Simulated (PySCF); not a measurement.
**C$_{6}$H$_{7}$FN$_{2}$ (SMILES N#CC/C=N/C/C=C/F): density, localisation and related maps**

```xyz
16

N     3.8833    0.3563   -0.4215
C     2.9152    0.4525    0.1835
C     1.7603    0.7215    0.9325
C     0.6723   -0.3103    0.5793
N    -0.4044   -0.0713    0.0488
C    -1.2686   -1.0835   -0.3709
C    -2.6491   -0.8673   -0.0268
C    -3.0786    0.3718    0.2784
F    -4.2140    0.6969    0.8833
H     1.9283    0.5930    1.9778
H     1.2750    1.6957    0.7124
H     0.8996   -1.3560    0.8674
H    -1.1642   -1.2399   -1.4577
H    -0.9669   -2.0591   -0.0206
H    -3.2852   -1.7346    0.0763
H    -2.4536    1.2491    0.1359
```

Geometry: GFN2-xTB, MD frame at 250 fs, 300 K.

Level of theory: PBE0/pcSseg-1, SCF density, gas phase, non-relativistic (PySCF 2.14.0).

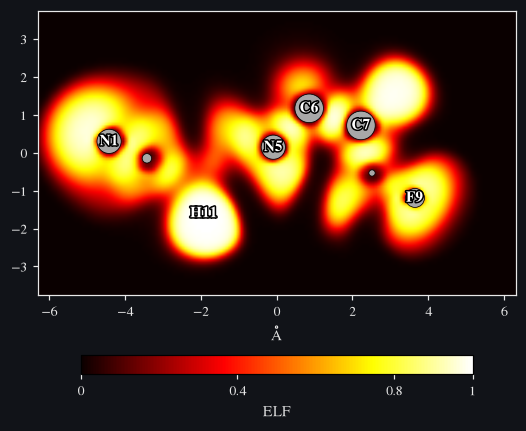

Figure 1. Electron localisation function on the plane of atoms N5, C6 and C7. Grey discs cover the atomic cores.

Question: Describe what can be read from this map.

Answer: The plane passes through N, C, F and H nuclei. The ELF also peaks beside F9, N5 and N1, away from the bonds: lone-pair regions.

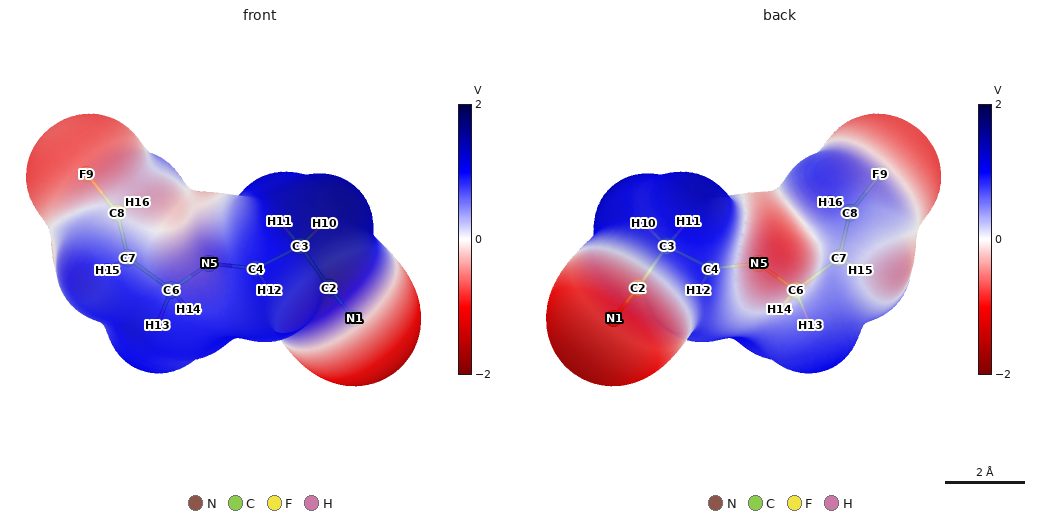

Figure 2. The molecular electrostatic potential painted on the density surface at 0.002 e/bohr³, seen from the front and from behind; the colour scale runs from red (negative) to blue (positive).

Question: Which sites attract a positive test charge, and which a negative one?

Answer: A positive charge is drawn to the negative regions and a negative charge to the positive ones. The most negative region (about −1.7 V) lies over N1, the most positive (about +1.7 V) over H10. N1 is a likely acceptor of a hydrogen bond.

Run time: the PBE0/pcSseg-1 NMR shielding run behind this (16 atoms in its input) took 45 s on one thread of Intel Xeon Platinum 8259CL, with a peak memory of 0.82 GiB. The host was shared, so the time is rough.
